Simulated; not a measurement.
# linear C chain: one chain at several levels of theory, part 3 of 3

Wanted: the relaxed geometry and the open channels of the linear C chain, by several methods.

DFT PBE, plane waves, PAW; relaxation of a chain's period (the session's first sound run).

So far, conductance of the lead as this run defines it (G₀): 2.00 in steps 3, 5, 7 and 9.

### Step 10. The series together

Times are for 4 threads of Arm Neoverse V1, shared host. The runs compared:

```tsv
no.	level	conductance of the lead as this run defines it (G₀)	time	memory (GiB)
1	PBE	2.000	4 s	0.34
2	r2SCAN	2.000	4.5 s	0.47
3	RPBE	2.000	3.8 s	0.34
4	PBEsol	2.000	3.9 s	0.34
```

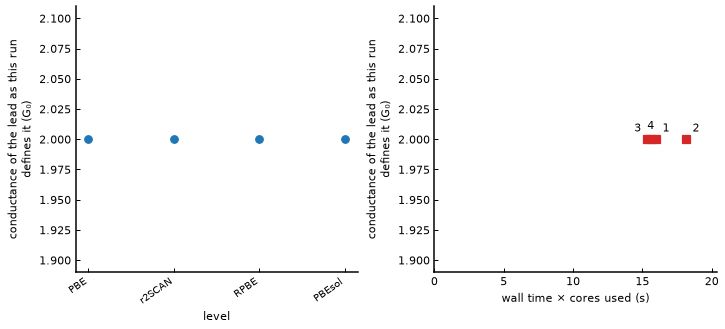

The series as plots; the last panel sets the first result against cost, with the runs numbered as in the table.

### Step 11. Relaxing the period, cutoff 1115.67 eV

This step: DFT PBE, plane waves, norm-conserving; relaxation of a chain's period.

The same functional on other atomic datasets tests how far the result hangs on the treatment of the cores. Against the first PBE run of this kind, the cutoff is 1115.67 eV against 420.

Contents of input.yaml:

```yaml
crystal:
  lattice:
    - [7.5, 0.0, 0.0]
    - [0.0, 7.5, 0.0]
    - [0.0, 0.0, 1.4136]
  atoms:
    - { symbol: C, position: [0.5, 0.5, 0.0], spin: 0.3 }
magnetization:
  spin_polarized: true
kpoints:
  mp_grid: { grid: [1, 1, 57] }
scf:
  occupations: { method: fermi_dirac, width: 0.05 }
hamiltonian:
  xc: pbe
  pseudopotentials: { kind: nc }
relax:
  cell: { fix: [a, b, alpha, beta, gamma] }
  max_steps: 60
```

The run is started by

```sh
$ dft run input.yaml --threads 4 --pin off --max-ram 8192MiB --backend cpu --events-out ev --progress --plain --runs-dir out
```

Numbers of over 12 decimals in the logs are rounded to 6 here.

The log of the run:

```text
[...]
Crystal: 1 atoms, lattice volume = 79.515 Å³
Basis set: ecut = 1115.666836 eV, 6679 PW (Γ), exchange–correlation on 180×180×32 points (8 copies of the dense FFT grid, shifted against one another)
Bands: 7, of which v1, the nominal top of the filled ones, is band 2 counted from 1 (1 counted from 0)
Symmetry: 16 space group operations
[...]
0.021079      -0.000000       0.000000
       -0.000000       0.021079       0.000000
        0.000000       0.000000      -0.035940
  P = ⅓ Tr σ = 0.0021 GPa (0.021 kbar)
--- Relaxed structure (4 steps of the walk, 4 accepted, 1 SCFs on fresh bases) ---
[...]
cell:  # Å, volume = 72.1093 Å³
    - [7.5, 0.0, 0.0]
    - [0.0, 7.5, 0.0]
    - [0.0, 0.0, 1.281943]
  atoms:
    - { symbol: C, position: [0.5, 0.5, 0.0] }
[key lines of the parts left out:]
SCF converged after 4 iterations
Magnetization: -0.0000 μB (2.0000 up, 2.0000 down)
Free energy (F): -163.066206 eV
Fermi energy:    -3.926577 eV
```

It took 11 s on 4 threads of Arm Neoverse V1, shared host; peak memory 0.53 GiB; 42 s of CPU time.

The cell's length comes to 1.282 Å, -0.0 % against the first run, with no moment.

### Step 12. Relaxing the period

This step: DFT PBE, plane waves, PAW; relaxation of a chain's period.

No moment formed, so a run without spin should agree; this checks it and saves time.

input.yaml, the sections that differ from step 11:

```yaml
crystal:
  lattice:
    - [7.5, 0.0, 0.0]
    - [0.0, 7.5, 0.0]
    - [0.0, 0.0, 1.4136]
  atoms:
    - { symbol: C, position: [0.5, 0.5, 0.0] }
hamiltonian:
  xc: pbe
# kpoints, scf, relax: as in step 11
# magnetization: removed
```

The log of the run:

```text
[...]
Crystal: 1 atoms, lattice volume = 79.515 Å³
Basis set: ecut = 420 eV, 1581 PW (Γ), exchange–correlation on 108×108×20 points (8 copies of the dense FFT grid, shifted against one another)
Bands: 6, of which v1, the nominal top of the filled ones, is band 2 counted from 1 (1 counted from 0)
Symmetry: 16 space group operations
[...]
k-points: 29 of 57
[...]
--- Stress (GPa, compression-positive) ---
        0.013066       0.000000       0.000000
        0.000000       0.013066       0.000000
        0.000000       0.000000      -0.001173
  P = ⅓ Tr σ = 0.0083 GPa (0.083 kbar)
--- Relaxed structure (5 steps of the walk, 5 accepted, 2 SCFs on fresh bases) ---
[...]
cell:  # Å, volume = 72.1415 Å³
    - [7.5, 0.0, 0.0]
    - [0.0, 7.5, 0.0]
    - [0.0, 0.0, 1.282516]
  atoms:
    - { symbol: C, position: [0.5, 0.5, 0.0] }
[key lines of the parts left out:]
SCF converged after 3 iterations
Free energy (F): -249.959146 eV
Fermi energy:    -3.929297 eV
```

Elapsed: 2.3 s, on 4 threads; peak memory 0.3 GiB.

The cell's length comes to 1.283 Å, -0.0 % against the first run, with spin left out.

### Step 13. The series together

Times are for 4 threads of Arm Neoverse V1, shared host. The series side by side:

```tsv
no.	level	cell length along the wire (Å)	time	memory (GiB)
1	PBE	1.283	5.7 s	0.31
2	r2SCAN	1.275	14 s	0.53
3	RPBE	1.287	5.3 s	0.31
4	PBEsol	1.281	5.2 s	0.31
5	PBE, NC files	1.282	11 s	0.53
6	PBE, no spin	1.283	2.3 s	0.3
```

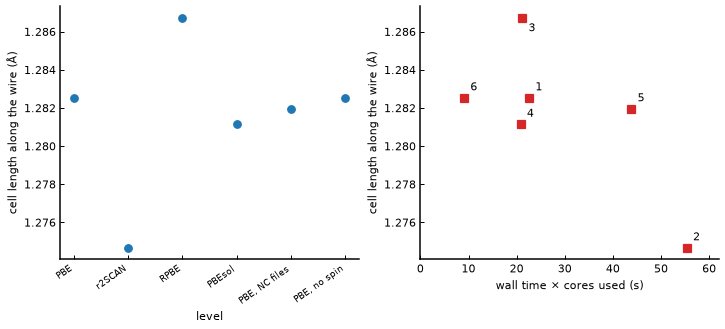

The series as plots; the last panel sets the first result against cost, with the runs numbered as in the table.

### Step 14. Two-component spinors

This step: DFT PBE, plane waves, fully relativistic PAW; channels of a perfect chain with spin-orbit coupling.

Spin-orbit coupling mixes the spins and splits bands that cross or touch without it, so it can open or close channels. Fully relativistic datasets take the place of the scalar ones. The window is narrow, since spinor matrices are twice as large.

Contents of input.yaml:

```yaml
crystal:
  lattice:
    - [7.5, 0.0, 0.0]
    - [0.0, 7.5, 0.0]
    - [0.0, 0.0, 1.2825155507]
  atoms:
    - { symbol: C, position: [0.5, 0.5, 0.0] }
kpoints:
  mp_grid: { grid: [1, 1, 63] }
  band_path: { path: ["Γ", Z], npoints: 60 }
scf:
  occupations: { method: fermi_dirac, width: 0.05 }
hamiltonian:
  xc: pbe
  pseudopotentials: { kind: paw_fr }
output:
  transmission:
    e_range: [-0.42, 0.42]
    de: 0.035
    kmesh: [1, 1]
    reduced_basis: false
    leads: [[0, 0]]
magnetization:
  noncollinear: true
  spin_orbit: true
```

The log of the run:

```text
[...]
non-collinear run that drives no moment, with spin-orbit: no starting moment large enough to seed its density (crystal.atoms[].spin), no starting occupations that ask for one, no magnetisation constraint and no magnetic field, so the semilocal B_xc is pinned to zero
Crystal: 1 atoms, lattice volume = 72.141 Å³
Basis set: ecut = 420 eV, 1405 PW (Γ)
Bands: 12, of which v1, the nominal top of the filled ones, is band 4 counted from 1 (3 counted from 0)
Symmetry: 16 space group operations + 16 with time reversal
[...]
k-points: 32 of 63
Projection manifold: j_resolved (fully-relativistic pseudo-atomic orbitals)
[...]
SCF iter   1: F=—  HF=-250.718276 eV  |F-HF|=—  |Δ(HF+E_count)|=         —  Δρ=5.06e-2  dr2=1.80e0  dr2_m=0.00e0 (ungated)  ethr=3.10e-3  |M|=0.00e0 ∫|m|=0.00e0 μB  |m|>n=0.0e0 m-floor=0.0e0 τ_xc=0.0e0  β_m=1.00  ⟨swp⟩=6.1  Hψ=1419  notcnv=0  defer=2
[...]
spin=Noncollinear: LDOS preconditioning applied to the charge; magnetization (m_x, m_y, m_z) channels mix plain (no charge-response kernel on spin).
SCF iter   2: F=—  HF=-249.924918 eV  |F-HF|=—  |Δ(HF+E_count)|=   7.93e-1  Δρ=1.40e-2  dr2=4.81e-2  dr2_m=0.00e0 (ungated)  ethr=3.10e-3  |M|=0.00e0 ∫|m|=0.00e0 μB  |m|>n=0.0e0 m-floor=0.0e0 τ_xc=0.0e0  β_m=0.95  ⟨swp⟩=3.7  Hψ=570  notcnv=0  defer=102
[...]
SCF iter   6: F=-249.959975 eV  HF=-249.959975 eV  |F-HF|=2.07e-8  |Δ(HF+E_count)|=   2.62e-6  Δρ=3.55e-6  dr2=5.55e-9  dr2_m=0.00e0 (ungated)  ethr=2.50e-9  |M|=0.00e0 ∫|m|=0.00e0 μB  |m|>n=0.0e0 m-floor=0.0e0 τ_xc=0.0e0  ⟨swp⟩=10.3  Hψ=1455  notcnv=0
SCF 1 converged in 6 iterations: F = -249.959975 eV  dr2 = 5.55e-9
[...]
transmission: 2 of 2 steps passed
SCF converged after 6 iterations
Magnetization: |M| = 0.0000 μB,  M = (+0.0000, +0.0000, +0.0000) μB
Absolute magnetization: 0.0000 μB (∫|m|)
  site 0: m = (+0.0000, +0.0000, +0.0000) μB, |m| = 0.0000 μB  (R = 0.53 Å)
Free energy (F): -249.959975 eV
[...]
Internal energy: -249.956407 eV  (E = F + TS)
E sigma→0 (E₀):  -249.958191 eV
Entropy (-TS):   -0.003569 eV (-3.569 meV/atom)
Fermi energy:    -3.691198 eV
[...]
--- Band table (eV; the first three rows and the last of 32) ---
  k-point 0: bands = [-20.0620, -20.0620, -9.1260, -9.1260, -9.1205, -9.1205, 0.2586, 0.2586, ... 4 higher]
  k-point 1: bands = [-20.0489, -20.0489, -9.1042, -9.1042, -9.0987, -9.0987, 0.2807, 0.2807, ... 4 higher]
  k-point 2: bands = [-20.0098, -20.0098, -9.0388, -9.0388, -9.0333, -9.0333, 0.3469, 0.3469, ... 4 higher]
  k-point 31: bands = [-12.8722, -12.8722, 4.7912, 4.7912, 7.3046, 7.3046, 7.3158, 7.3158, ... 4 higher]
--- Transmission ---
  basis      : 497 plane waves across, 2 finite elements along
  points     : 1, standing for a mesh of 1 x 1
[...]
crystal 0  : C1, at the sites [0, 0], period 1.2825 Å: whole cells are its period
[...]
filled         : 112.3 meV over the level at which it is neutral
    channels       : 4.000000e0 of both spins
[...]
```

Elapsed: 2.6 min, on 4 threads; peak memory 4.1 GiB; 9.5 min of CPU time.

This step gave:

| Property | Result |
| --- | --- |
| energy at zero smearing | -249.9582 eV |
| channels at the energy nearest the Fermi level, both spins | 4 |

The open channels of the lead, both spins stays at 4 for energy from -0.42 to 0.42 eV.

The slowest values at each energy, most degenerate partners merged, listed up to 1.5 1/Å. Table of Im kz of the slowest decaying states by energy, zero at the Fermi level:

```tsv
energy (eV)	decay 1 (Å⁻¹)	decay 2 (Å⁻¹)	decay 3 (Å⁻¹)	decay 4 (Å⁻¹)
-0.420	0.867	1.09	1.32	1.37
-0.350	0.866	1.08	1.31	1.36
-0.280	0.866	1.07	1.30	1.36
-0.175	0.865	1.06	1.29	1.35
-0.105	0.864	1.05	1.29	1.34
-0.035	0.863	1.04	1.28	1.33
0.000	0.863	1.04	1.27	1.33
0.035	0.862	1.03	1.27	1.32
0.105	0.861	1.02	1.26	1.32
0.175	0.861	1.01	1.26	1.31
0.280	0.859	0.998	1.25	1.30
0.350	0.858	0.989	1.24	1.29
0.420	0.857	0.979	1.23	1.29
```

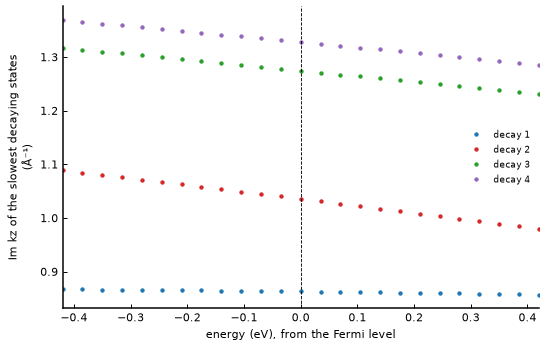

Im kz of the slowest decaying states, plotted against energy.

Electronic bands along the path, in eV, zero at the Fermi level:

```tsv
point	band 3	band 4	band 5	band 6	band 7	band 8	band 9	band 10
Γ	-5.43	-5.43	-5.43	-5.43	3.95	3.95	6.19	6.19
Z	8.47	8.47	11.03	11.03	11.04	11.04	22.74	22.74
```

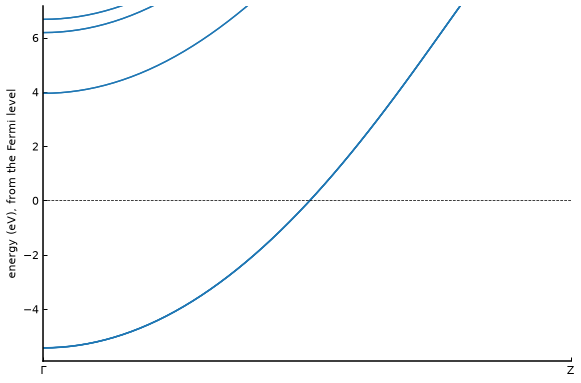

Electronic bands along the path.

At the computed energy nearest the Fermi level there are 4 spinor channels, and the thermal average gives 2.00 G₀.

### Step 15. The same system on other settings

This step: DFT PBE, plane waves, PAW; channels and complex bands of a perfect chain; changed: scf.n_extra_bands = 0, scf.occupations = {"method": "fermi_dirac", "width": 0.3}, scf.max_iter = 60.

The input of the run on the perfect lead (PBE) is made doubtful on purpose. The ELF is not written this time.

input.yaml, the sections that differ from step 14:

```yaml
scf:
  occupations: { method: fermi_dirac, width: 0.3 }
  n_extra_bands: 0
  max_iter: 60
hamiltonian:
  xc: pbe
output:
  transmission:
    e_range: [-2, 2]
    de: 0.035
    kmesh: [1, 1]
    reduced_basis: true
    leads: [[0, 0]]
  dos: { projected: true, e_range: [-6, 4] }
  write_potential: true
  write_density: true
  volumetric_format: npy
# crystal, kpoints: as in step 14
# magnetization: removed
```

The log of the run:

```text
Error: inconsistent input (scf.n_extra_bands, scf.occupations.method): n_bands = 2 leaves no empty band above the 2 bands per channel that the deck's 4 electrons occupy, and the occupations search for the Fermi level (a smearing at a finite width, or tetrahedra): a level found among occupied bands alone can fill a metal as an insulator; raise scf.n_extra_bands until at least 3 bands are solved (omitted, it auto-derives to 7) (see scf.n_extra_bands in the input reference)
```

Run time: 0.04 s. Hardware: 4 threads; peak memory 0.06 GiB.

The program refused the input before any cycle.

The program's message: “Error: inconsistent input (scf.n_extra_bands, scf.occupations.method): n_bands = 2 leaves no empty band above the 2 bands per channel that the deck's 4 electrons occupy, and the occupations search for …”

The change that led to it: scf.n_extra_bands = 0 and scf.occupations = {"method": "fermi_dirac", "width": 0.3}.

### Step 16. A varied input

This step: DFT PBE, plane waves, PAW; channels and complex bands of a perfect chain; changed: output.transmission.bias = [0.5], scf.max_iter = 50.

The input of the run on the perfect lead (PBE) is made doubtful on purpose. The ELF is not written this time.

input.yaml, the sections that differ from step 15:

```yaml
scf:
  occupations: { method: fermi_dirac, width: 0.05 }
  max_iter: 50
output:
  transmission:
    e_range: [-2, 2]
    de: 0.035
    kmesh: [1, 1]
    reduced_basis: true
    leads: [[0, 0]]
    bias: [0.5]
  dos: { projected: true, e_range: [-6, 4] }
  write_potential: true
  write_density: true
  volumetric_format: npy
# crystal, kpoints, hamiltonian: as in step 15
```

The log of the run:

```text
Error: YAML parse error: error: line 23 column 5: unknown field `bias`, expected one of leads, temperature, e_range, de, kmesh, mesh_tolerance, kpoints, reduced_basis
  --> <input>:23:5
   |
21 |     reduced_basis: true
22 |     leads: [[0, 0]]
23 |     bias: [0.5]
   |     ^ unknown field `bias`, expected one of leads, temperature, e_range, de, kmesh, mesh_tolerance, kpoints, reduced_basis
24 |   dos: { projected: true, e_range: [-6, 4] }
25 |   write_potential: true
   |
```

Elapsed: 0.01 s, on 4 threads; peak memory 0.05 GiB.

The input was rejected at the start.

The program's message: “Error: YAML parse error: error: line 23 column 5: unknown field `bias`, expected one of leads, temperature, e_range, de, kmesh, mesh_tolerance, kpoints, reduced_basis”

The change that led to it: output.transmission.bias = [0.5].

### Step 17. Outcome

```json
{"cell length, PBE": "1.283 Å", "cell length, r2SCAN": "1.275 Å", "cell length, RPBE": "1.287 Å", "cell length, PBEsol": "1.281 Å", "cell length, PBE, NC files": "1.282 Å", "cell length, PBE, no spin": "1.283 Å", "conductance, PBE": "2.00 G₀", "conductance, r2SCAN": "2.00 G₀", "conductance, RPBE": "2.00 G₀", "conductance, PBEsol": "2.00 G₀", "conductance, with spin-orbit coupling": "2.00 G₀"}
```

Under PBE the cell's length is 1.28 Å, no moment survives, and it is a metal with 2 channels a spin next to the Fermi level, 2.00 G₀ at 300 K. The cell's length spans 0.9 % over the functionals, shortest under r2SCAN and longest under RPBE. A perfect wire passes every open channel, so the conductance counts half a G₀ for each forward-moving state at the Fermi level, spin by spin. Transport is coherent and elastic here: the atoms are frozen, so scattering by vibrations plays no part. The lead's cell of one atom keeps the chain straight and evenly spaced; a zigzag or dimerised form may lie lower.

[Logs are printed without paths, hosts, clocks, repeated set-up lines and the standing remarks that a program may print on its own settings, such as how far it seeks lower states.]

[Hosts, paths, dates, database ids (printed as entryN), source tags and the programs' standing remarks are cut or masked in the printed files.]
